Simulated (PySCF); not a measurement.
```yaml
atoms:
  - { symbol: C, position_ang: [3.4125, 0.5010, 0.1324] }
  - { symbol: C, position_ang: [2.4830, -0.2005, -0.1725] }
  - { symbol: B, position_ang: [1.3040, -1.0872, -0.5641] }
  - { symbol: O, position_ang: [0.0876, -0.8734, -0.0978] }
  - { symbol: Si, position_ang: [-1.0163, -0.0961, 0.7932] }
  - { symbol: C, position_ang: [-2.2989, 0.5936, -0.4218] }
  - { symbol: H, position_ang: [4.2308, 1.1088, 0.3945] }
  - { symbol: H, position_ang: [1.4775, -1.9894, -1.3058] }
  - { symbol: H, position_ang: [-0.4244, 0.9861, 1.5898] }
  - { symbol: H, position_ang: [-1.5535, -1.1556, 1.6509] }
  - { symbol: H, position_ang: [-3.1256, 1.0508, 0.1131] }
  - { symbol: H, position_ang: [-1.8711, 1.3510, -1.0744] }
  - { symbol: H, position_ang: [-2.7099, -0.1886, -1.0551] }
```

Geometry: GFN2-xTB.

Method: PySCF, B3LYP/def2-SVPD, SCF density, gas phase.

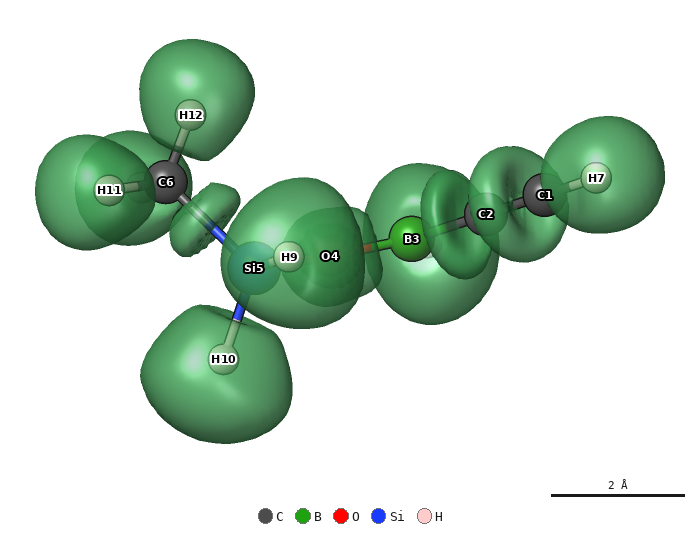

C$_{3}$H$_{7}$BOSi. Isosurface of the ELF at 0.8 (green), seen from one side. Only the valence region is drawn (cores and ρ < 0.01 e/Å³ removed).

**Where are the electrons localised?**

The ELF exceeds this value in one region between bonded B–C atoms (shared pairs), one region between bonded C–C atoms (shared pairs), one region between bonded C–Si atoms (shared pairs), seven regions around hydrogen nuclei and one region on O in which the atom's valence shell and bonds are merged.

Values along some short contacts:
C–C (1.20 Å): the ELF peaks at about 0.85 between the atoms; a short, multiple covalent bond. B–O (1.32 Å): the ELF peaks at about 0.90 between the atoms; a short, strongly polar bond.

The TDDFT B3LYP/def2-SVPD run behind this (13 atoms in its input) took 29 s of wall time on one thread of Arm Neoverse V1, with a peak memory of 0.72 GiB. The host was shared, so the time is rough.
